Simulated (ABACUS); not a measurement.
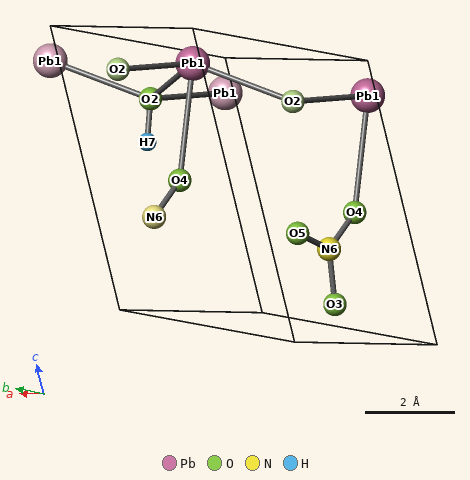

*The structure as given in the input (ball-and-stick view of the cell of the calculation, seen at an oblique angle; neighbours outside the cell are drawn fainter; atoms are numbered from 1 in the order of the input).*

## Run report: PbHNO4, band-structure run (part 1 of 2)

System: PbHNO4 (7 atoms in the cell).
Method: Kohn-Sham DFT of a periodic cell, r2SCAN, SG15 ONCV 1.2 PBE, no spin polarisation (ABACUS 3.10.1).

The structure was built on a prototype by a generator; it need not be a known phase. It belongs to a series of runs on one base structure; here: bands on the converged density.

**The program's output**
```
ABACUS v3.10.1

               Atomic-orbital Based Ab-initio Computation at UStc

 ------------------------------------------------------------------------------------

 READING GENERAL INFORMATION
                           global_out_dir = OUT.HPbNO4/
                           global_in_card = INPUT
                               pseudo_dir = ./
                              orbital_dir =
                                    DSIZE = 4
                                    GSIZE = 1

 READING UNITCELL INFORMATION
                                    ntype = 4
                  lattice constant (Bohr) = 1.88973
              lattice constant (Angstrom) = 1

 READING ATOM TYPE 1
                               atom label = Pb
                      L=0, number of zeta = 1
                      L=1, number of zeta = 1
                      L=2, number of zeta = 1
             number of atom for this type = 1

 READING ATOM TYPE 2
                               atom label = O
                      L=0, number of zeta = 1
                      L=1, number of zeta = 1
                      L=2, number of zeta = 1
             number of atom for this type = 4

 READING ATOM TYPE 3
                               atom label = N
                      L=0, number of zeta = 1
                      L=1, number of zeta = 1
                      L=2, number of zeta = 1
             number of atom for this type = 1

 READING ATOM TYPE 4
                               atom label = H
                      L=0, number of zeta = 1
                      L=1, number of zeta = 1
                      L=2, number of zeta = 1
             number of atom for this type = 1

                        TOTAL ATOM NUMBER = 7
DIRECT COORDINATES
    atom                   x                   y                   z     mag                  vx                  vy                  vz
taud_Pb1            0.1442600000        0.9287200000        0.8835200000  0.0000        0.0000000000        0.0000000000        0.0000000000
taud_O1            0.8310800000        0.6505600000        0.7840500000  0.0000        0.0000000000        0.0000000000        0.0000000000
taud_O2            0.3869400000        0.2238000000        0.1129500000  0.0000        0.0000000000        0.0000000000        0.0000000000
taud_O3            0.3110400000        0.0357600000        0.4585600000  0.0000        0.0000000000        0.0000000000        0.0000000000
taud_O4            0.0772600000        0.6063300000        0.3227500000  0.0000        0.0000000000        0.0000000000        0.0000000000
taud_N1            0.2567000000        0.2886100000        0.3017100000  0.0000        0.0000000000        0.0000000000        0.0000000000
taud_H1            0.8914500000        0.6820200000        0.6279600000  0.0000        0.0000000000        0.0000000000        0.0000000000

                          Volume (Bohr^3) = 684.215
                             Volume (A^3) = 101.39

 Lattice vectors: (Cartesian coordinate: in unit of a_0)
             +4.20407                  +0                  +0
             +2.02172            +3.83951                  +0
             +2.04686              +1.279            +6.28131
 Reciprocal vectors: (Cartesian coordinate: in unit of 2 pi/a_0)
            +0.237865            -0.12525          -0.0520088
                   -0            +0.26045          -0.0530328
                   +0                  -0           +0.159202
 The esolver type has been set to : ksdft_pw

                PAO radial cut off (Bohr) = 7

 Read in pseudopotential file is Pb_ONCV_PBE-1.2.upf
                     pseudopotential type = NC
          exchange-correlation functional = PBE
                 nonlocal core correction = 0
                        valence electrons = 14
                                     lmax = 3
                           number of zeta = 0
                     number of projectors = 8
                           L of projector = 0
                           L of projector = 0
                           L of projector = 1
                           L of projector = 1
                           L of projector = 2
                           L of projector = 2
                           L of projector = 3
                           L of projector = 3
 XC functional updated to : MGGA_X_R2SCAN+MGGA_C_R2SCAN
          exchange-correlation functional = MGGA_X_R2SCAN+MGGA_C_R2SCAN
                PAO radial cut off (Bohr) = 7

 Read in pseudopotential file is O_ONCV_PBE-1.2.upf
                     pseudopotential type = NC
          exchange-correlation functional = PBE
                 nonlocal core correction = 0
                        valence electrons = 6
                                     lmax = 1
                           number of zeta = 0
                     number of projectors = 4
                           L of projector = 0
                           L of projector = 0
                           L of projector = 1
                           L of projector = 1
 XC functional updated to : MGGA_X_R2SCAN+MGGA_C_R2SCAN
          exchange-correlation functional = MGGA_X_R2SCAN+MGGA_C_R2SCAN
                PAO radial cut off (Bohr) = 7

 Read in pseudopotential file is N_ONCV_PBE-1.2.upf
                     pseudopotential type = NC
          exchange-correlation functional = PBE
                 nonlocal core correction = 0
                        valence electrons = 5
                                     lmax = 1
                           number of zeta = 0
                     number of projectors = 4
                           L of projector = 0
                           L of projector = 0
                           L of projector = 1
                           L of projector = 1
 XC functional updated to : MGGA_X_R2SCAN+MGGA_C_R2SCAN
          exchange-correlation functional = MGGA_X_R2SCAN+MGGA_C_R2SCAN
                PAO radial cut off (Bohr) = 7

 Read in pseudopotential file is H_ONCV_PBE-1.2.upf
                     pseudopotential type = NC
          exchange-correlation functional = PBE
                 nonlocal core correction = 0
                        valence electrons = 1
                                     lmax = 0
                           number of zeta = 0
                     number of projectors = 2
                           L of projector = 0
                           L of projector = 0
 XC functional updated to : MGGA_X_R2SCAN+MGGA_C_R2SCAN
          exchange-correlation functional = MGGA_X_R2SCAN+MGGA_C_R2SCAN
     initial pseudo atomic orbital number = 0

 SETUP THE ELECTRONS NUMBER
            electron number of element Pb = 14
      total electron number of element Pb = 14
             electron number of element O = 6
       total electron number of element O = 24
             electron number of element N = 5
       total electron number of element N = 5
             electron number of element H = 1
       total electron number of element H = 1
            AUTOSET number of electrons:  = 44
                           occupied bands = 22
                                   NBANDS = 33
                                   NLOCAL = 63

%%%%%%%%%%%%%%%%%%%%%%%%%%%%%%%%%%%%%%%%%%%%%%%%%%%%%%%%%%%%%%%%%%%%%%%%%%%%%%%%%%%%%%%%%%%%%%%%%%%%%%%%%%
 Warning: the number of valence electrons in pseudopotential > 4 for Pb: [Xe] 4f14 5d10 6s2 6p2
 Pseudopotentials with additional electrons can yield (more) accurate outcomes, but may be less efficient.
 If you're confident that your chosen pseudopotential is appropriate, you can safely ignore this warning.
%%%%%%%%%%%%%%%%%%%%%%%%%%%%%%%%%%%%%%%%%%%%%%%%%%%%%%%%%%%%%%%%%%%%%%%%%%%%%%%%%%%%%%%%%%%%%%%%%%%%%%%%%%

 SETUP THE PLANE WAVE BASIS
 energy cutoff for charge/potential (unit:Ry) = 388
            fft grid for charge/potential = [ 50, 54, 80 ]
                        fft grid division = [ 1, 1, 1 ]
        big fft grid for charge/potential = [ 50, 54, 80 ]
                                     nbxx = 216000
                                     nrxx = 216000

 SETUP PLANE WAVES FOR CHARGE/POTENTIAL
                    number of plane waves = 88279
                         number of sticks = 1779

 PARALLEL PW FOR CHARGE/POTENTIAL
     PROC   COLUMNS(POT)             PW
        1           1779          88279
 --------------- sum -------------------
        1           1779          88279
                            number of |g| = 44133
                                  max |g| = 35.0966
                                  min |g| = 0

----------- Double Check Mixing Parameters Begin ------------
mixing_type: broyden
mixing_beta: 0.7
mixing_gg0: 1
mixing_gg0_min: 0.1
mixing_ndim: 8
----------- Double Check Mixing Parameters End ------------

 SETUP K-POINTS
                                    nspin = 1
                                   nkstot = 46
K-POINTS DIRECT COORDINATES
 KPOINTS    DIRECT_X    DIRECT_Y    DIRECT_Z  WEIGHT
       1  0.00000000  0.00000000  0.50000000  1.0000
       2  0.00000000  0.00000000  0.41666667  1.0000
       3  0.00000000  0.00000000  0.33333333  1.0000
       4  0.00000000  0.00000000  0.25000000  1.0000
       5  0.00000000  0.00000000  0.16666667  1.0000
       6  0.00000000  0.00000000  0.08333333  1.0000
       7  0.00000000  0.00000000  0.00000000  1.0000
       8  0.08333333  0.00000000  0.00000000  1.0000
       9  0.16666667  0.00000000  0.00000000  1.0000
      10  0.25000000  0.00000000  0.00000000  1.0000
      11  0.33333333  0.00000000  0.00000000  1.0000
      12  0.41666667  0.00000000  0.00000000  1.0000
      13  0.50000000  0.00000000  0.00000000  1.0000
      14  0.50000000  0.00000000  0.50000000  1.0000
      15  0.41666667  0.00000000  0.41666667  1.0000
      16  0.33333333  0.00000000  0.33333333  1.0000
      17  0.25000000  0.00000000  0.25000000  1.0000
      18  0.16666667  0.00000000  0.16666667  1.0000
      19  0.08333333  0.00000000  0.08333333  1.0000
      20  0.00000000  0.00000000  0.00000000  1.0000
      21  0.00000000  0.08333333  0.00000000  1.0000
      22  0.00000000  0.16666667  0.00000000  1.0000
      23  0.00000000  0.25000000  0.00000000  1.0000
      24  0.00000000  0.33333333  0.00000000  1.0000
      25  0.00000000  0.41666667  0.00000000  1.0000
      26  0.00000000  0.50000000  0.00000000  1.0000
      27  0.00000000  0.50000000  0.50000000  1.0000
      28  0.00000000  0.41666667  0.41666667  1.0000
      29  0.00000000  0.33333333  0.33333333  1.0000
      30  0.00000000  0.25000000  0.25000000  1.0000
[... 16 further k points ...]

           k-point number in this process = 12
       minimum distributed K point number = 11

[... K-POINTS CARTESIAN COORDINATES: 12 rows ...]

[... K-POINTS DIRECT COORDINATES: 12 rows ...]

 SETUP PLANE WAVES FOR WAVE FUNCTIONS
     energy cutoff for wavefunc (unit:Ry) = 97
              fft grid for wave functions = [ 50, 54, 80 ]
                    number of plane waves = 12371
                         number of sticks = 479

 PARALLEL PW FOR WAVE FUNCTIONS
     PROC   COLUMNS(POT)             PW
        1            479          12371
 --------------- sum -------------------
        1            479          12371

 SETUP NONLOCAL PSEUDOPOTENTIALS IN PLANE WAVE BASIS
 Pb non-local projectors:
 projector 1 L=0
 projector 2 L=0
 projector 3 L=1
 projector 4 L=1
 projector 5 L=2
 projector 6 L=2
 projector 7 L=3
 projector 8 L=3
 O non-local projectors:
 projector 1 L=0
 projector 2 L=0
 projector 3 L=1
 projector 4 L=1
 N non-local projectors:
 projector 1 L=0
 projector 2 L=0
 projector 3 L=1
 projector 4 L=1
 H non-local projectors:
 projector 1 L=0
 projector 2 L=0
      TOTAL NUMBER OF NONLOCAL PROJECTORS = 74

 Init Non-Local PseudoPotential table :
 Init Non-Local-Pseudopotential done.

                                     npwx = 11046

 -------------------------------------------
 NONSELF-CONSISTENT
 -------------------------------------------
                                 init_chg = file
 try to read charge from file
 Read in the charge density: OUT.HPbNO4//HPbNO4-CHARGE-DENSITY.restart
 try to read kinetic energy density from file
 Read in the kinetic energy density: OUT.HPbNO4//HPbNO4-TAU-DENSITY.restart

 PW ALGORITHM --------------- ION=   1  ELEC=   1--------------------------------

 k(1/46) Iter steps (avg)=29 threshold=1e-07
 k(2/46) Iter steps (avg)=26 threshold=1e-07
 k(3/46) Iter steps (avg)=32 threshold=1e-07
 k(4/46) Iter steps (avg)=31 threshold=1e-07
 k(5/46) Iter steps (avg)=23 threshold=1e-07
 k(6/46) Iter steps (avg)=31 threshold=1e-07
 k(7/46) Iter steps (avg)=28 threshold=1e-07
 k(8/46) Iter steps (avg)=27 threshold=1e-07
 k(9/46) Iter steps (avg)=22 threshold=1e-07
 k(10/46) Iter steps (avg)=22 threshold=1e-07
 k(11/46) Iter steps (avg)=29 threshold=1e-07
 k(12/46) Iter steps (avg)=31 threshold=1e-07
[... levels at 12 k points of this process ...]

 Density error is 0.00000000000
                          Error Threshold = 1.00000000000e-07
----------------------------------------------------------
     Energy           Rydberg                 eV
```

The ABACUS run behind this: 7 atoms in its input, one SCF iteration, on 4 MPI ranks of AMD EPYC 7R43 (Zen 3). Command: `OMP_NUM_THREADS=1 mpirun -np 4 abacus > log`.
